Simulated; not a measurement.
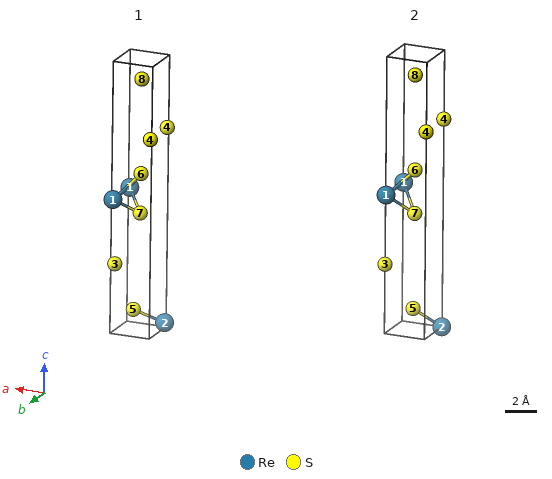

Two geometries of solid ReS3 (a generated structure, set up in P1) (coarse preliminary run), drawn at one scale. One is the start of a relaxation, the other its converged end. The picture is a ball-and-stick view of the cell of the calculation, seen from a free direction.

Level of theory: DFT PBE, scalar-relativistic, plane waves, PAW. Settings: plane-wave cutoff 420 eV; k-point mesh 8 × 8 × 2; occupations gaussian; smearing width 0.2 eV; no spin polarisation; cell and atoms relaxed; force threshold 0.025 eV/Å; at most 60 steps.

**Which one is relaxed?**

Structure 2 is the relaxed one. After 5 accepted moves (6 points after the start) the energy has fallen by 414 meV per atom. The largest force component goes from 7.6 to 0.011 eV/Å. Pressure: 19.88 GPa at the start and −0.06 GPa at the end. At 1 point the geometry stayed and the basis and grid were re-selected for the new cell (energy shift of 0.3 meV per atom at most each time). Re2 moves most relative to the cell: 0.35 Å along [−1 −2 −1]. Largest moves by element: Re 0.35 Å, S 0.34 Å. The drawn cell changes as follows: a 2.800 → 2.840 Å (+1.4 %), b 2.763 → 2.840 Å (+2.8 %), c 18.685 → 18.975 Å (+1.6 %), α 89.4° → 90.0°, β 90.8° → 90.1°, γ 90.8° → 90.0°; the volume changes by +5.9 %. Some distances before and after: Re2–S5 2.094 → 2.500 Å, Re2–S8 2.883 → 2.499 Å, Re2–S8 (another image) 2.854 → 2.500 Å, Re1–S7 2.227 → 2.499 Å. Bond angles that change, for instance: Re2–S5–Re2 121.9° → 106.9°, Re2–S5–Re2 121.0° → 106.9°, Re2–S8–Re2 93.0° → 106.9°. The space group, which depends on the tolerance, stays P1 (No. 1). Cost: 6.2 min on 1 thread of Arm Neoverse V1, on a shared host, peak memory 0.56 GiB.
